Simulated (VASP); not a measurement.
# CaO (Lime): excitons from the Bethe-Salpeter equation

What does the electron-hole attraction do to the spectrum of CaO (Lime)? The cell is of the rock-salt type, one of the forms listed for this formula. The start is a cell from a database of measured crystal structures.

Program: VASP 6.6.1. Level of theory: PBE; plane waves and PAW (Ca_sv_GW, O_GW), in the first sound run; inputs show where later runs differ. Results are calculated unless marked as measured.

### 1. The starting structure

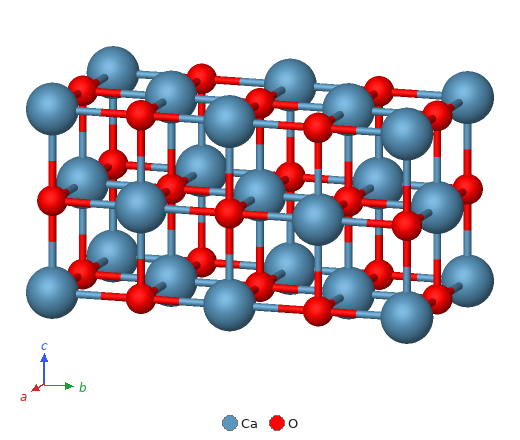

Start, viewed slightly off an axis; calcium blue, oxygen red. 1×2×1 cells are drawn. This picture shows the conventional cell, with its axes. Some periodic images of atoms are drawn too.

Structure file:

```cif
data_structure
_symmetry_space_group_name_H-M 'P 1'
_symmetry_Int_Tables_number 1
_cell_length_a 3.4033
_cell_length_b 3.4033
_cell_length_c 3.4033
_cell_angle_alpha 60.000
_cell_angle_beta 60.000
_cell_angle_gamma 60.000
_cell_volume 27.87
loop_
_atom_site_label
_atom_site_type_symbol
_atom_site_fract_x
_atom_site_fract_y
_atom_site_fract_z
_atom_site_occupancy
Ca1 Ca 0.00000 0.00000 0.00000 1
O2 O 0.50000 0.50000 0.50000 1
```

### 2. Ground state

The orbitals come from a self-consistent PBE run with a tight EDIFF and a narrow smearing. KPOINTS_OPT adds the bands along a path, which shows whether the mesh holds the band edges.

Contents of INCAR:

```
SYSTEM = CaO
PREC = Accurate
ENCUT = 440
EDIFF = 1E-08
NELM = 100
ISMEAR = 0
SIGMA = 0.01
LREAL = .FALSE.
ALGO = Normal
GGA = PE
NBANDS = 14
LORBIT = 11
LWAVE = .TRUE.
LCHARG = .FALSE.
KPAR = 8
```

Contents of POSCAR:

```
CaO
1.0
    0.0000000000      2.4065000000      2.4065000000
    2.4065000000      0.0000000000      2.4065000000
    2.4065000000      2.4065000000      0.0000000000
Ca O
1 1
Direct
    0.0000000000      0.0000000000      0.0000000000
    0.5000000000      0.5000000000      0.5000000000
```

Contents of KPOINTS:

```
Automatic mesh
0
Gamma
6 6 6
0 0 0
```

Contents of KPOINTS_OPT:

```
Line mode
12
Line-mode
Reciprocal
  0.00000000   0.00000000   0.00000000 GAMMA
  0.50000000   0.00000000   0.50000000 X

  0.50000000   0.00000000   0.50000000 X
  0.50000000   0.25000000   0.75000000 W

  0.50000000   0.25000000   0.75000000 W
  0.37500000   0.37500000   0.75000000 K

  0.37500000   0.37500000   0.75000000 K
  0.00000000   0.00000000   0.00000000 GAMMA

  0.00000000   0.00000000   0.00000000 GAMMA
  0.50000000   0.50000000   0.50000000 L

  0.50000000   0.50000000   0.50000000 L
  0.62500000   0.25000000   0.62500000 U

  0.62500000   0.25000000   0.62500000 U
  0.50000000   0.25000000   0.75000000 W

  0.50000000   0.25000000   0.75000000 W
  0.50000000   0.50000000   0.50000000 L

  0.50000000   0.50000000   0.50000000 L
  0.37500000   0.37500000   0.75000000 K

  0.62500000   0.25000000   0.62500000 U
  0.50000000   0.00000000   0.50000000 X
```

PAW data sets: Ca_sv_GW and O_GW (PBE family, release 64).

Launch:

```console
$ mpirun -np 8 vasp_std
```

What it wrote:

```text
[banner, memory and clock lines left out]
running    8 mpi-ranks, on    1 nodes
 distrk:  each k-point on    1 cores,    8 groups
 distr:  one band on    1 cores,    1 groups

 POSCAR found type information on POSCAR CaO
 POSCAR found :  2 types and       2 ions
|                                                                             |
|           W    W    AA    RRRRR   N    N  II  N    N   GGGG   !!!           |
|           W    W   A  A   R    R  NN   N  II  NN   N  G    G  !!!           |
|           W    W  A    A  R    R  N N  N  II  N N  N  G       !!!           |
|           W WW W  AAAAAA  RRRRR   N  N N  II  N  N N  G  GGG   !            |
|           WW  WW  A    A  R   R   N   NN  II  N   NN  G    G                |
|           W    W  A    A  R    R  N    N  II  N    N   GGGG   !!!           |
|                                                                             |
|     For optimal performance we recommend to set                             |
|       NCORE = 2 up to number-of-cores-per-socket                            |
|     NCORE specifies how many cores store one orbital (NPAR=cpu/NCORE).      |
|     This setting can greatly improve the performance of VASP for DFT.       |
|     The default, NCORE=1 might be grossly inefficient on modern             |
|     multi-core architectures or massively parallel machines. Do your        |
|     Unfortunately you need to use the default for GW and RPA                |
|     calculations (for HF NCORE is supported but not extensively tested      |
|     yet).                                                                   |
|                                                                             |

 LDA part: xc-table for (Slater+PW92), standard interpolation
 POSCAR, INCAR and KPOINTS ok, starting setup
 FFT: planning ... GRIDC
 FFT: planning ... GRID_SOFT
 FFT: planning ... GRID
 WAVECAR not read
 entering main loop
       N       E                     dE             d eps       ncg     rms          rms(c)
DAV:   1     0.161778058485E+03    0.16178E+03   -0.67428E+03   456   0.104E+03
DAV:   2    -0.103475206449E+02   -0.17213E+03   -0.15408E+03   554   0.439E+02
DAV:   3    -0.216919406329E+02   -0.11344E+02   -0.11041E+02   746   0.121E+02
DAV:   4    -0.218596270507E+02   -0.16769E+00   -0.16751E+00   604   0.142E+01
DAV:   5    -0.218606895964E+02   -0.10625E-02   -0.10619E-02   618   0.100E+00    0.127E+01
DAV:   6    -0.179740511190E+02    0.38866E+01   -0.11068E+01   756   0.444E+01    0.149E+01
DAV:   7    -0.178407039459E+02    0.13335E+00   -0.58909E-01   566   0.938E+00    0.731E+00
DAV:   8    -0.177706675214E+02    0.70036E-01   -0.18775E-01   598   0.606E+00    0.142E+00
DAV:   9    -0.177713408788E+02   -0.67336E-03   -0.12484E-02   712   0.180E+00    0.302E-01
DAV:  10    -0.177711403831E+02    0.20050E-03   -0.53022E-03   610   0.113E+00    0.843E-02
DAV:  11    -0.177710815551E+02    0.58828E-04   -0.25965E-04   544   0.292E-01    0.337E-02
DAV:  12    -0.177711022647E+02   -0.20710E-04   -0.82923E-05   598   0.116E-01    0.311E-02
DAV:  13    -0.177711008001E+02    0.14646E-05   -0.98244E-06   650   0.531E-02    0.178E-02
DAV:  14    -0.177711009807E+02   -0.18064E-06   -0.52259E-07   670   0.118E-02    0.385E-03
DAV:  15    -0.177711011603E+02   -0.17955E-06   -0.12880E-07   582   0.366E-03    0.268E-03
DAV:  16    -0.177711010909E+02    0.69324E-07   -0.39888E-09   296   0.866E-04    0.117E-03
DAV:  17    -0.177711010545E+02    0.36413E-07   -0.89785E-10   278   0.628E-04    0.207E-04
DAV:  18    -0.177711010463E+02    0.82671E-08   -0.65275E-10   254   0.412E-04
   1 F= -.17771101E+02 E0= -.17771101E+02  d E =-.123404E-27
 Start KPOINTS_OPT (optional k-point list driver)
k-point batch [1-16\120]
       N       E                     dE             ncg
DAV:   1     0.784956963011E+03   -0.52866E+04      448
DAV:   2    -0.206704352174E+04   -0.28520E+04      538
DAV:   3    -0.235550573446E+04   -0.28846E+03      794
DAV:   4    -0.236256596796E+04   -0.70602E+01      596
DAV:   5    -0.236262508462E+04   -0.59117E-01      602
DAV:   6    -0.236262716013E+04   -0.20755E-02      596
DAV:   7    -0.236262719343E+04   -0.33299E-04      632
DAV:   8    -0.236262719442E+04   -0.99545E-06      596
DAV:   9    -0.236262719444E+04   -0.17796E-07      520
DAV:  10    -0.236262719444E+04   -0.75306E-09      314
[...]
k-point batch [113-120\120]
       N       E                     dE             ncg
DAV:   1     0.532085908056E+04   -0.51728E+04      224
DAV:   2     0.396161155708E+04   -0.13592E+04      290
DAV:   3     0.385500899663E+04   -0.10660E+03      384
DAV:   4     0.385342095288E+04   -0.15880E+01      270
DAV:   5     0.385338358565E+04   -0.37367E-01      344
DAV:   6     0.385338275343E+04   -0.83222E-03      270
DAV:   7     0.385338272417E+04   -0.29254E-04      344
DAV:   8     0.385338272359E+04   -0.58023E-06      270
DAV:   9     0.385338272358E+04   -0.11277E-07      312
DAV:  10     0.385338272358E+04   -0.45702E-09      172
 writing wavefunctions
```

The job ended after 5.8 s (8 MPI ranks of AMD EPYC 7R43, shared host; peak memory 1 GiB; 41 s of CPU time).

The logs omit lines about the potential files and the build; timing stands in the text.

From OUTCAR (step 2):

```text
ion  position               nearest neighbor table
   1  0.000  0.000  0.000-   2 2.41   2 2.41   2 2.41   2 2.41   2 2.41   2 2.41
   2  0.500  0.500  0.500-   1 2.41   1 2.41   1 2.41   1 2.41   1 2.41   1 2.41

  LATTYP: Found a face centered cubic cell.
 ALAT       =     4.8130000000

 Subroutine GETGRP returns: Found 48 space group operations
 (whereof 48 operations were pure point group operations)

The static configuration has the point symmetry O_h .

 Found     16 irreducible k-points:

   k-points           NKPTS =     16   k-points in BZ     NKDIM =     16   number of bands    NBANDS=     14

   dimension x,y,z NGX =    24 NGY =   24 NGZ =   24
   dimension x,y,z NGXF=    48 NGYF=   48 NGZF=   48

   ENCUT  =  440.0 eV  32.34 Ry    5.69 a.u.   5.82  5.82  5.82*2*pi/ulx,y,z

   NELECT =      16.0000    total number of electrons

 k-points in reciprocal lattice and weights: Automatic mesh
   0.00000000  0.00000000  0.00000000       0.005
   0.16666667  0.00000000  0.00000000       0.037
   0.33333333  0.00000000  0.00000000       0.037
   0.50000000  0.00000000  0.00000000       0.019
   0.16666667  0.16666667  0.00000000       0.028
   0.33333333  0.16666667  0.00000000       0.111
   0.50000000  0.16666667  0.00000000       0.111
  -0.33333333  0.16666667  0.00000000       0.111
  -0.16666667  0.16666667  0.00000000       0.056
[...]
-0.33333333  0.33333333  0.16666667       0.111
  -0.33333333  0.50000000  0.16666667       0.056

 average (electrostatic) potential at core
       1 -92.2568       2 -68.0014

 E-fermi :   4.6634

 k-point     1 :       0.0000    0.0000    0.0000
  band No.  band energies     occupation
    ...
      4     -13.8310      2.00000
      5     -10.9239      2.00000
      6       4.5894      2.00000
      7       4.5894      2.00000
      8       4.5894      2.00000
      9       9.2866      0.00000
     10      10.8150      0.00000
     11      10.8150      0.00000
     12      10.8150      0.00000
     13      12.3083      0.00000
    ...

 k-point     2 :       0.1667    0.0000    0.0000
  band No.  band energies     occupation
    ...
      4     -13.8452      2.00000
      5     -10.5718      2.00000
      6       3.7383      2.00000
      7       4.2441      2.00000
      8       4.2441      2.00000
      9      10.3854      0.00000
     10      10.7912      0.00000
     11      11.2683      0.00000
     12      11.2683      0.00000
     13      12.9265      0.00000
    ...

 k-point     3 :       0.3333    0.0000    0.0000
  band No.  band energies     occupation
    ...
      4     -13.8720      2.00000
      5     -10.0044      2.00000
      6       2.4912      2.00000
      7       3.6603      2.00000
      8       3.6603      2.00000
      9      11.1150      0.00000
     10      12.2946      0.00000
     11      12.3104      0.00000
     12      12.3104      0.00000
     13      14.2042      0.00000
    ...

  Total       -0.3065399     -0.3065399     -0.3065399      0.0000000     -0.0000000     -0.0000000
  in kB      -17.6201689    -17.6201689    -17.6201689      0.0000000     -0.0000000     -0.0000000
  external PRESSURE =     -17.6201689 kB  Pullay stress =       0.0000000 kB

  energy-cutoff  :      440.00
  volume of cell :       27.87
      direct lattice vectors                 reciprocal lattice vectors
     0.000000000  2.406500000  2.406500000    -0.207770621  0.207770621  0.207770621
     2.406500000  0.000000000  2.406500000     0.207770621 -0.207770621  0.207770621
     2.406500000  2.406500000  0.000000000     0.207770621  0.207770621 -0.207770621

 POSITION                                       TOTAL-FORCE (eV/Angst)
 -----------------------------------------------------------------------------------
      0.00000      0.00000      0.00000         0.000000     -0.000000      0.000000
      2.40650      2.40650      2.40650         0.000000      0.000000      0.000000
 -----------------------------------------------------------------------------------
    total drift:                                0.000000     -0.000000     -0.000000

  FREE ENERGIE OF THE ION-ELECTRON SYSTEM (eV)
  ---------------------------------------------------
  free  energy   TOTEN  =       -17.7711010463 eV

  energy  without entropy=      -17.7711010463  energy(sigma->0) =      -17.77110105

 total charge
# of ion       s       p       d       tot
------------------------------------------
    1        2.217   5.928   0.331   8.475
    2        1.534   3.413   0.000   4.947
--------------------------------------------------
tot          3.750   9.341   0.331  13.422

[... 3 further parts left out ...]
```

This step gave:

```
free energy (TOTEN)               : -17.77 eV
Fermi energy                      : 4.663 eV
pressure                          : -1.762 GPa
least gap on mesh and path        : 3.653 eV
least direct gap on mesh and path : 4.033 eV
```

The highest empty bands on the path are converged less tightly, to about 0.1 eV. Electronic bands along the path, in eV, zero at the valence-band top; v1 is the highest filled band, c1 the lowest empty one:

| point | v3 | v2 | v1 | c1 | c2 | c3 | c4 |
| --- | --- | --- | --- | --- | --- | --- | --- |
| Γ | 0.00 | 0.00 | 0.00 | 4.70 | 6.23 | 6.23 | 6.23 |
| X | -1.31 | -0.38 | -0.38 | 3.65 | 8.02 | 8.87 | 9.51 |
| W | -1.27 | -1.07 | -1.07 | 6.31 | 6.31 | 8.36 | 9.51 |
| K | -1.33 | -1.22 | -0.78 | 5.14 | 7.97 | 8.53 | 9.02 |
| Γ | 0.00 | 0.00 | 0.00 | 4.70 | 6.23 | 6.23 | 6.23 |
| L | -2.61 | -1.18 | -1.18 | 7.04 | 8.34 | 8.34 | 8.45 |
| U | -1.33 | -1.22 | -0.78 | 5.14 | 7.97 | 8.53 | 9.02 |
| W | -1.27 | -1.07 | -1.07 | 6.31 | 6.31 | 8.36 | 9.51 |
| L | -2.61 | -1.18 | -1.18 | 7.04 | 8.34 | 8.34 | 8.45 |
| K | -1.33 | -1.22 | -0.78 | 5.14 | 7.97 | 8.53 | 9.02 |
| jump to U | -1.33 | -1.22 | -0.78 | 5.14 | 7.97 | 8.53 | 9.02 |
| X | -1.31 | -0.38 | -0.38 | 3.65 | 8.02 | 8.87 | 9.51 |

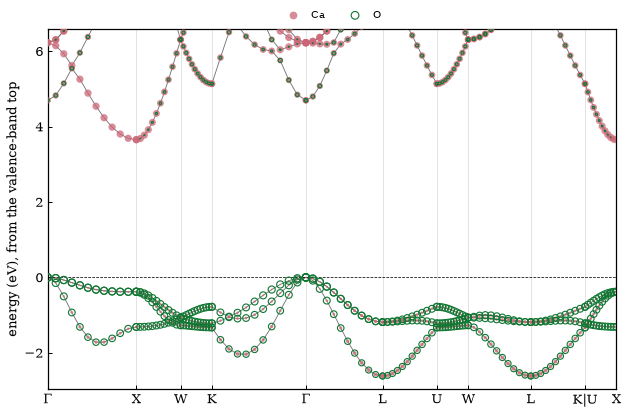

Electronic bands along the path; dots are coloured as in the legend, and their area grows with the weight.

The cell has a gap of 3.65 eV on mesh and path.

### 3. Empty bands

The next step needs empty bands that the ground-state run didn't converge, so the Hamiltonian is diagonalised exactly for NBANDS bands, in a single step. LOPTICS writes the k-derivatives of the orbitals (WAVEDER), which give the long-wavelength limit of the screening.

Contents of INCAR:

```
SYSTEM = CaO
PREC = Accurate
ENCUT = 440
ISMEAR = 0
SIGMA = 0.01
LREAL = .FALSE.
GGA = PE
NBANDS = 64
ALGO = Exact
NELM = 1
LWAVE = .TRUE.
LCHARG = .FALSE.
LOPTICS = .TRUE.
NEDOS = 1000
CSHIFT = 0.1
```

POSCAR is that of step 2.

KPOINTS is that of step 2.

Launch:

```console
$ mpirun -np 8 vasp_std
```

What it wrote:

```text
[banner, memory and clock lines left out]
running    8 mpi-ranks, on    1 nodes
 distrk:  each k-point on    8 cores,    1 groups
 distr:  one band on    1 cores,    8 groups

 POSCAR found type information on POSCAR CaO
 POSCAR found :  2 types and       2 ions
 [... a notice as in an earlier step ...]

 LDA part: xc-table for (Slater+PW92), standard interpolation
 found WAVECAR, reading the header
  number of bands has changed, file:    14 present:    64
  trying to continue reading WAVECAR, but it might fail
 POSCAR, INCAR and KPOINTS ok, starting setup
 FFT: planning ... GRIDC
 FFT: planning ... GRID_SOFT
 FFT: planning ... GRID
 reading WAVECAR
 random initialization beyond band           14
 the WAVECAR file was read successfully
 initial charge from wavefunction
 entering main loop
       N       E                     dE             d eps       ncg     rms          rms(c)
DIA:   1    -0.177711010484E+02   -0.17771E+02    0.00000E+00     0   0.000E+00
   1 F= -.17771101E+02 E0= -.17771101E+02  d E =-.174609E-11
 writing wavefunctions
 optical routines
 imaginary and real dielectric function
 recalculating local potential from charge density
 direction            1
 direction            2
 direction            3
```

Elapsed: 3.8 s, on 8 MPI ranks; peak memory 0.77 GiB.

OUTCAR, selected parts (step 3):

```text
The static configuration has the point symmetry O_h .

 Found     16 irreducible k-points:

   k-points           NKPTS =     16   k-points in BZ     NKDIM =     16   number of bands    NBANDS=     64

   NELECT =      16.0000    total number of electrons

 E-fermi :   4.6313

  Total       -0.3065706     -0.3065706     -0.3065706      0.0000000      0.0000000     -0.0000000
  in kB      -17.6219308    -17.6219308    -17.6219308      0.0000000      0.0000000     -0.0000000
  external PRESSURE =     -17.6219308 kB  Pullay stress =       0.0000000 kB

 POSITION                                       TOTAL-FORCE (eV/Angst)
 -----------------------------------------------------------------------------------
      0.00000      0.00000      0.00000         0.000000      0.000000      0.000000
      2.40650      2.40650      2.40650        -0.000000     -0.000000     -0.000000
 -----------------------------------------------------------------------------------
    total drift:                                0.000000     -0.000000     -0.000000

  FREE ENERGIE OF THE ION-ELECTRON SYSTEM (eV)
  ---------------------------------------------------
  free  energy   TOTEN  =       -17.7711010484 eV

  energy  without entropy=      -17.7711010484  energy(sigma->0) =      -17.77110105

 plasma frequency squared (from intraband transitions) (eV^2)
  --------------------------------------------------------------------------------------
       0.000       0.000       0.000
       0.000       0.000       0.000
       0.000       0.000       0.000

[... 14 parts as in an earlier step ...]
```

WAVECAR now holds 64 bands for 16 electrons. Its independent-particle dielectric tensor has xx, yy, zz = 3.9, 3.9, 3.9 on this mesh, which isn't tested for convergence in mesh or bands and lacks local fields.

[end of part 1 of 3]

[Lines on the potential files, build, host, timing and source positions are cut from VASP's logs without a mark.]

[Logs are printed without paths, hosts, clocks, repeated set-up lines and the standing remarks that a program may print on its own settings, such as how far it seeks lower states.]

[Hosts, paths, dates, database ids (printed as entryN), source tags and the programs' standing remarks are cut or masked in the printed files.]

[Pressures printed for these runs are not shown converged in the cutoff: they can be off by several GPa and have the wrong sign.]

[In band tables of VASP the shares of atoms and orbitals are scaled to a sum of 1 inside the atoms' spheres.]
